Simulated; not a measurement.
# Relaxation around an In vacancy in InP

An In vacancy in InP, a crystal with space group F4̄3m: charge state −1, in a supercell of 23 atoms. The atoms were relaxed with r²SCAN.

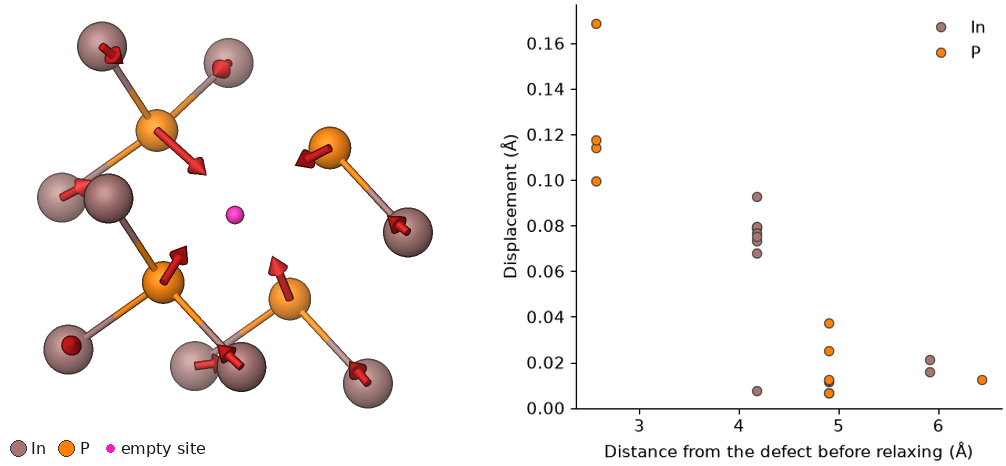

Left: the surroundings of the defect before relaxing, with arrows 9 times as long as the displacements. Right: how far each atom moves.

The nearest neighbours of the empty site are four P. Their distance from it shrinks from 2.56 to 2.44 Å on average. They don't all do so alike: afterwards they lie between 2.39 and 2.46 Å away. The largest displacement is 0.17 Å; beyond 4.2 Å, half the shortest distance between a defect and its periodic image, no atom moves by more than 0.04 Å.

Run time: 35 s on 8 threads of Intel Xeon 6975P-C (Granite Rapids), shared host (relaxation of atoms, r2SCAN, In11P12, 23 atoms, charge -1, k-mesh 2×2×2, cutoff 500 eV).
